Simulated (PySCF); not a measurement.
NMR shielding calculation, with input and output: C₆H₁₄Si

C₆H₁₄Si, SMILES C[SiH2]C1CCCC1, computed with GIAO PBE0/pcSseg-1 NMR shielding, non-relativistic, gas phase (PySCF 2.14.0).

The geometry comes from this level: GFN2-xTB. Figures and captions count atoms from 1; the log counts them from 0 in places.

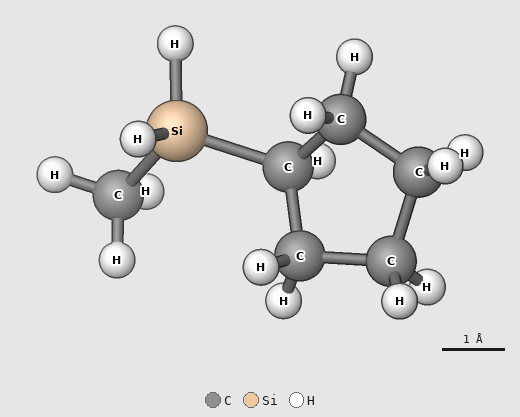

*The input geometry (ball-and-stick view, seen at a tilt).*

Bond lengths as drawn: C–C 1.53 to 1.54 Å, C–H 1.09 to 1.10 Å, C–Si 1.90 Å and H–Si 1.47 Å.

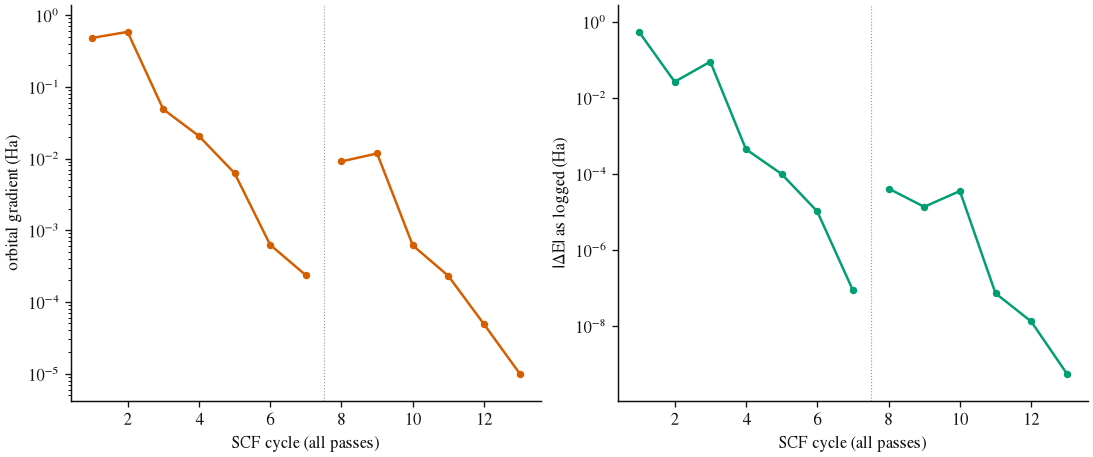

*Convergence of the self-consistent field: orbital gradient and size of the energy change against the SCF cycle. The dotted line marks the change from a coarse to the final integration grid.*

The first 7 cycles use a coarse grid, the final grid takes over at cycle 8, and the field converges after 13 cycles in all.

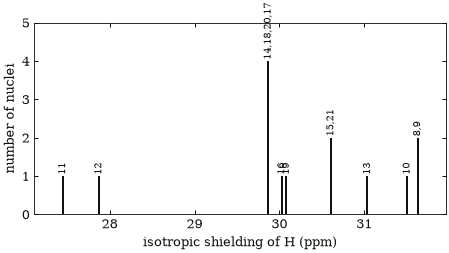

*Isotropic shieldings of the hydrogen nuclei in this fixed geometry, labelled by atom number; shielding grows to the right, so chemical shift grows to the left.*

The least shielded is H11 (27.4 ppm), the most shielded H9 (31.6 ppm).

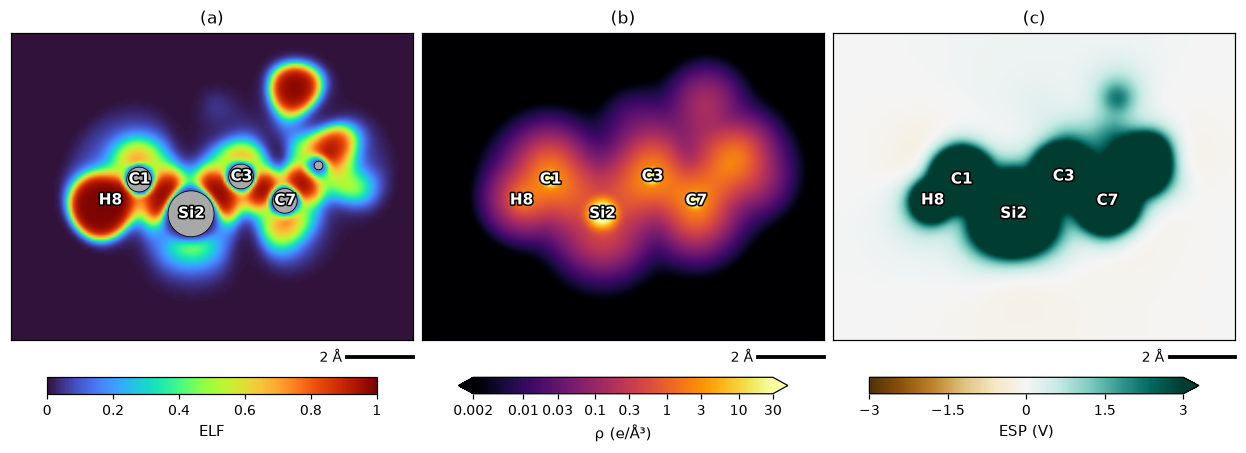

*(a) electron localisation function; (b) total electron density; (c) molecular electrostatic potential on the plane of atoms Si2, C3 and C7. Grey discs, where drawn, cover atomic cores.*

The section cuts through C, Si and H sites. C–C (1.53 Å): ρ at the midpoint is about 1.6 e/Å³; the ELF peaks at about 0.95 between the atoms, as expected for localised, shared-pair bonding. C–H (1.09 Å): ρ is about 1.9 e/Å³ halfway; the ELF climbs to about 1 towards the hydrogen, as it does in any bond to H (a covalent bond by its length). The potential has no marked negative region in this plane.

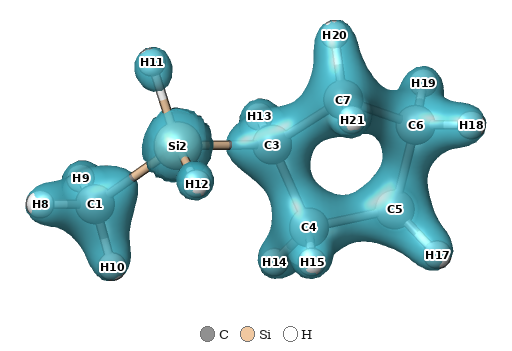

*Isosurface of the total electron density at 1 e/Å³ (cyan), seen at a tilt.*

At this value the surface falls into five separate pieces. It is pinched off along the C–Si (1.90 Å) and Si–H (1.47 Å) contacts. On the grid the lowest density along these lines, outside the cores, is 1.6 e/Å³ (C–C, 1.53 Å), 0.77 e/Å³ (C–Si, 1.90 Å), 1.8 e/Å³ (C–H, 1.09 Å) and 0.8 e/Å³ (Si–H, 1.47 Å).

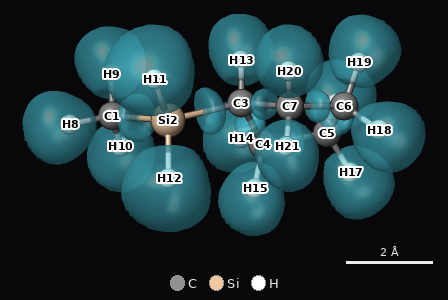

*Isosurface of the ELF at 0.85 (cyan), seen from the side. Core shells and regions of very low density are left out.*

Values along the shortest contacts: C–C (1.53 Å): the ELF peaks at about 0.95 between the atoms (a covalent bond). C–Si (1.90 Å): the ELF peaks at about 0.95 between the atoms (a shared electron pair).

The input that produced these results follows, with the program's output.

**Input file**
```
{"job": {"kind": "nmr", "xc": "PBE0", "basis": "pcSseg-1"}, "charge": 0, "multiplicity": 1}
C      3.050547     0.537260     0.296419
Si     1.749750    -0.843811     0.335430
C      0.086102    -0.181845    -0.306891
C     -0.525016     0.948386     0.523570
C     -1.993855     1.006582     0.079485
C     -2.310944    -0.382607    -0.507290
C     -1.040332    -1.213936    -0.302753
H      4.012697     0.169183     0.637870
H      3.186476     0.928462    -0.707646
H      2.769828     1.367621     0.937531
H      2.180883    -1.960816    -0.517194
H      1.579198    -1.328241     1.713106
H      0.203041     0.180495    -1.334459
H     -0.014424     1.899130     0.374788
H     -0.468260     0.695872     1.584328
H     -2.131265     1.777902    -0.679384
H     -2.649015     1.248612     0.916062
H     -3.173416    -0.841662    -0.024995
H     -2.533489    -0.299744    -1.571929
H     -0.913589    -1.975087    -1.071521
H     -1.073837    -1.714814     0.666462
```

The first line tells a small driver script what to run in PySCF; the rest is the geometry in Å.

Launched with:
```bash
OMP_NUM_THREADS=1 python <driver script> task.json out
```

**The program's output**
```
coarse grid: 16824 points
cycle   1  E = -526.0066619459  dE =  5.367e-01  |g| = 4.801e-01  |ddm| = 3.942e+00
cycle   2  E = -525.9804155321  dE =  2.625e-02  |g| = 5.835e-01  |ddm| = 9.386e-01
cycle   3  E = -526.0686169555  dE = -8.820e-02  |g| = 4.873e-02  |ddm| = 5.625e-01
cycle   4  E = -526.0690583374  dE = -4.414e-04  |g| = 2.061e-02  |ddm| = 6.359e-02
cycle   5  E = -526.0691570120  dE = -9.867e-05  |g| = 6.266e-03  |ddm| = 2.304e-02
cycle   6  E = -526.0691672506  dE = -1.024e-05  |g| = 6.256e-04  |ddm| = 6.342e-03
cycle   7  E = -526.0691673370  dE = -8.638e-08  |g| = 2.357e-04  |ddm| = 9.351e-04
final grid: 154384 points
cycle   8  E = -526.1117623069  dE = -4.088e-05  |g| = 9.113e-03  |ddm| = 3.001e-02
cycle   9  E = -526.1117487882  dE =  1.352e-05  |g| = 1.176e-02  |ddm| = 1.854e-02
cycle  10  E = -526.1117839728  dE = -3.518e-05  |g| = 6.146e-04  |ddm| = 1.058e-02
cycle  11  E = -526.1117840449  dE = -7.214e-08  |g| = 2.298e-04  |ddm| = 7.384e-04
cycle  12  E = -526.1117840580  dE = -1.311e-08  |g| = 4.869e-05  |ddm| = 2.264e-04
cycle  13  E = -526.1117840586  dE = -5.595e-10  |g| = 1.001e-05  |ddm| = 6.538e-05
converged SCF energy = -526.1117840586

GIAO shielding tensors (ppm)
atom      isotropic    diamagn.    paramagn.     s11        s22        s33       span
  0 C      194.059     252.478     -58.419    190.029    193.604    198.543      8.514
  1 Si     385.131     881.183    -496.052    346.447    376.051    432.894     86.448
  2 C      157.855     252.787     -94.933    137.825    161.325    174.414     36.588
  3 C      153.297     248.503     -95.206    127.524    159.551    172.816     45.292
  4 C      159.635     247.895     -88.260    129.418    171.734    177.753     48.335
  5 C      158.657     248.140     -89.483    129.256    169.543    177.172     47.916
  6 C      152.394     248.246     -95.852    125.094    159.040    173.049     47.955
  7 H       31.618      27.643       3.975     26.701     28.003     40.150     13.449
  8 H       31.637      30.919       0.718     27.015     29.410     38.487     11.472
  9 H       31.504      31.580      -0.076     26.417     30.461     37.633     11.216
 10 H       27.444      30.000      -2.555     23.349     26.266     32.718      9.369
 11 H       27.870      30.388      -2.517     24.284     26.804     32.523      8.239
 12 H       31.036      34.661      -3.625     27.382     29.005     36.722      9.340
 13 H       29.822      32.823      -3.001     23.928     29.459     36.078     12.150
 14 H       30.586      32.860      -2.274     24.753     30.440     36.564     11.811
 15 H       30.026      30.394      -0.368     24.539     28.085     37.454     12.914
 16 H       29.896      29.784       0.112     24.556     27.674     37.459     12.903
 17 H       29.869      29.301       0.567     24.681     27.462     37.463     12.782
 18 H       30.081      30.205      -0.124     24.681     27.996     37.564     12.882
 19 H       29.878      31.377      -1.499     24.496     28.377     36.761     12.265
 20 H       30.624      32.143      -1.519     24.966     30.160     36.746     11.780
```

**Key numbers**

```tsv
quantity	value
outcome	converged
total energy	−526.111784 hartree
HOMO	−8.03 eV
LUMO	1.16 eV
dipole moment	0.63 D
isotropic shielding, C	152.4 to 194.1 ppm
isotropic shielding, Si	385.1 ppm
isotropic shielding, H	27.4 to 31.6 ppm
hardware	1 CPU thread, shared host
wall time	40 s
peak memory	0.87 GiB
```

Hardware used: one thread of Arm Neoverse V1. The machine was shared with other jobs.
